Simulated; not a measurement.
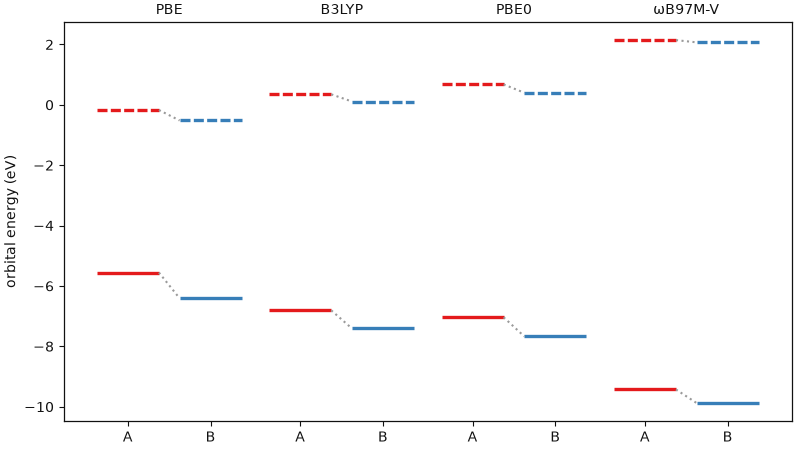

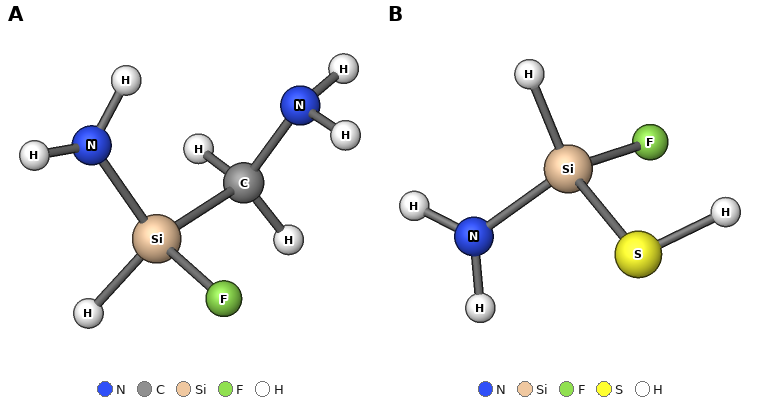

One change: A, CH₇FN₂Si (SMILES NC[Si@H](N)F), becomes B, SiNH₄SF (SMILES N[Si@H](F)S). CH₄N (bound through C) on Si is replaced by SH. HOMO (solid) and LUMO (dashed) computed in def2-TZVPP at PBE0-D4/def2-TZVP geometries, both minima by their frequencies, gas phase. Empty levels above zero depend strongly on the basis.

What does the change do to HOMO and LUMO?

PBE: the HOMO falls by 0.85 eV, the LUMO falls by 0.35 eV, and the separation goes from 5.38 to 5.89 eV. B3LYP: the HOMO falls by 0.60 eV, the LUMO falls by 0.24 eV, and the separation goes from 7.16 to 7.52 eV. PBE0: the HOMO falls by 0.64 eV, the LUMO falls by 0.27 eV, and the separation goes from 7.71 to 8.07 eV. ωB97M-V: the HOMO falls by 0.45 eV, the LUMO falls by 0.07 eV, and the separation goes from 11.57 to 11.95 eV.

Do the functionals agree on the effect?

They agree on the direction for both levels; the HOMO shift lies between −0.85 and −0.45 eV and the LUMO shift between −0.35 and −0.07 eV, while the separations themselves differ by up to 6.2 eV between functionals.

Note: one conformer of each flexible molecule.
